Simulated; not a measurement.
# Amorphous Si₇Ge₃: distribution of bond angles

Amorphous Si₇Ge₃ at 3.16 g/cm³. 120 atoms were melted at 3500 K with Tersoff's potential (1989) and cooled to 700 K at 300 K/ps. After that the atoms were relaxed with PBE in the fixed cell. The density was set from the start.

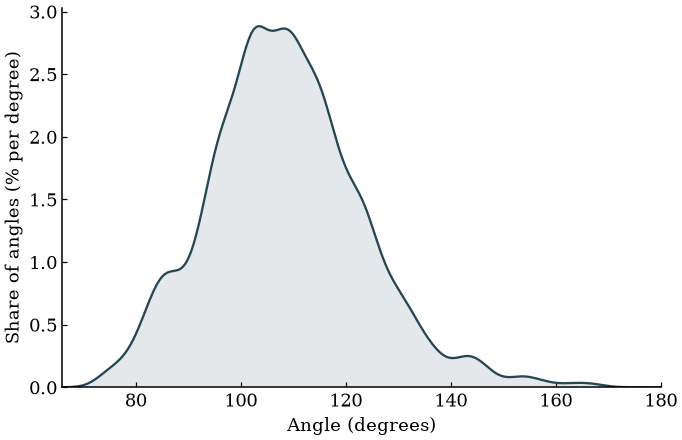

The bond angles average 108.6° with a standard deviation of 14.6°; 92 % of the atoms have four neighbours, 3 % three, 3 % five and 1 % two. The curve is smoothed by 2.5°.

Values given without a source come from calculations.

Run time: 20 min on 4 threads of AMD EPYC 7B13 (Zen 3), shared host (relaxation of atoms, PBE, Si7Ge3, 120 atoms, k-mesh 1×1×1, cutoff 420 eV).
